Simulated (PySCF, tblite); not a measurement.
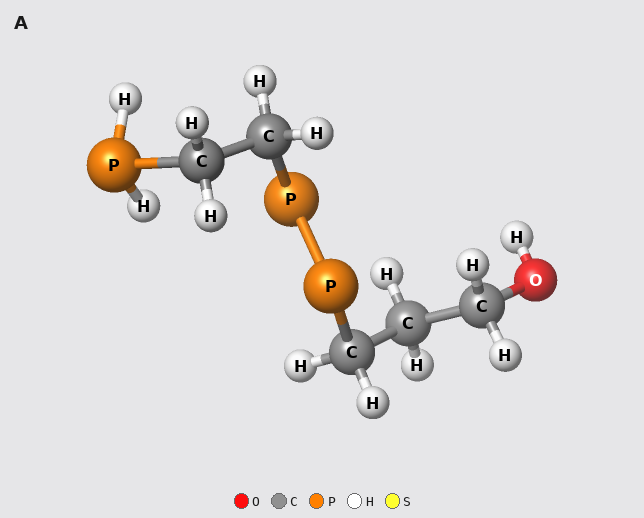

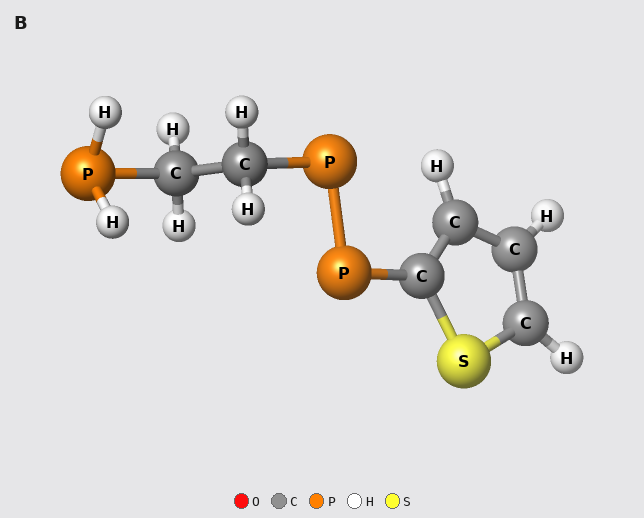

Two related species, optimised with GFN2-xTB; properties computed with PySCF 2.14.0. Both: charge 0, singlet.

Identify both.

Answer. A is C5H13OP3 (OCCC/P=P/CCP), B is C6H9P3S (PCC/P=P/c1cccs1).

Compare them. With PBE0/pcSseg-1: dipole moment (D), HOMO–LUMO gap (eV), HOMO energy (Kohn–Sham orbital) (eV).

```csv
quantity,A,B
dipole moment (D),0.76,1.79
HOMO–LUMO gap (eV),4.15,3.61
HOMO energy (Kohn–Sham orbital) (eV),−6.93,−6.45
```

Each is one conformer, and GFN2-xTB frequency runs at these geometries show minima.

The geometry is semi-empirical. Around P such bond lengths and angles can be off by a tenth of an ångström or more and by several degrees, and values that hang on the shape move with them.

Cost: 4 timed runs behind this (inputs of 19 to 22 atoms) took 1.1 to 70 s of wall time each, on one thread of Arm Neoverse V1 or Arm Neoverse V2. The hosts were shared with other jobs, which can slow a run.
